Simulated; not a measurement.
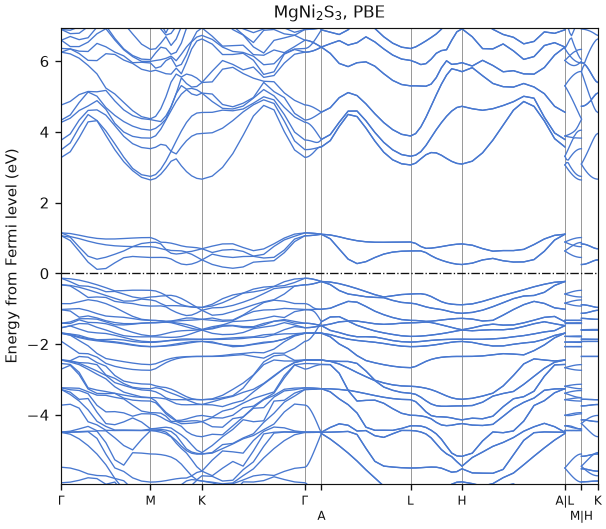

Band structure. Energies are counted from the Fermi level.

System: MgNi2S3, space group P6_3/mmc, 12 atoms in the cell; a = 3.55 Å, b = 3.55 Å, c = 16.62 Å, α = 90.00°, β = 90.00°, γ = 120.00°.

Method: DFT PBE, scalar-relativistic, plane waves, PAW, spin-polarised, 12×12×2 k mesh.

Is there a gap? Give its size, its kind and where the band edges lie.

The material is gapped. The gap along this path is 0.25 eV and indirect, from the valence-band top at Γ to the conduction-band bottom between Γ and M; the smallest direct gap is 0.44 eV, between Γ and M.

How many bands meet at the valence-band top?

Two bands meet at the valence-band top at Γ: it is doubly degenerate (spin aside). The next level lies only 0.18 eV lower.

The run is spin-polarised and the atoms carry moments, yet one set of bands shows. Why?

The order is antiferromagnetic: the moments cancel, and along this path the two spins have the same bands.

Gaps of Fe, Co and Ni magnets come out somewhat low on these PAW datasets. The structure is an invented one, so it need not be a known or stable phase.

Run time: the run behind this (12 atoms in its input, 2 SCF iterations) took 7.9 min on one thread of Arm Neoverse V2, with a peak memory of 1.5 GiB. The command was `dft run input.yaml --threads 1 --pin off --max-ram 2560MiB --backend cpu --events-out ev --progress --plain --runs-dir out`. The host was shared, and the program was a development build.
